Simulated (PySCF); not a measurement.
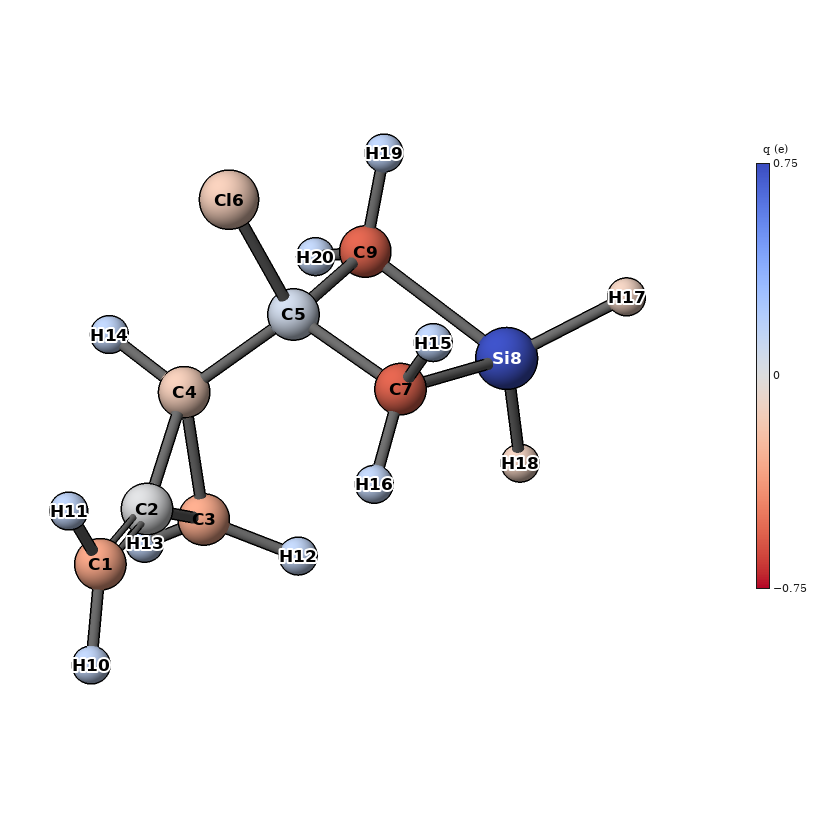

Atoms are coloured by their IAO charges. The computed structure is the end point of a GFN2-xTB optimisation. No frequency run is at hand to confirm it as a minimum. Level of theory: PBE0/pcSseg-1, gas phase (PySCF 2.14.0).

Give the IAO charges atom by atom.

```
atom  value (e)
  C1      −0.32
  C2       0.01
  C3      −0.31
  C4      −0.15
  C5       0.07
 Cl6      −0.14
  C7      −0.55
 Si8       0.73
  C9      −0.54
 H10       0.15
 H11       0.16
 H12       0.15
 H13       0.16
 H14       0.16
 H15       0.17
 H16       0.15
 H17      −0.11
 H18      −0.12
 H19       0.17
 H20       0.15
```

The geometry is semi-empirical. Around Si such bond lengths and angles can be off by a tenth of an ångström or more and by several degrees, and values that hang on the shape move with them.

Run time: the PBE0/pcSseg-1 NMR shielding run behind this (20 atoms in its input) needed 1.8 min of wall time on one thread of Arm Neoverse N1, with a peak memory of 1.1 GiB. The host was shared with other jobs.
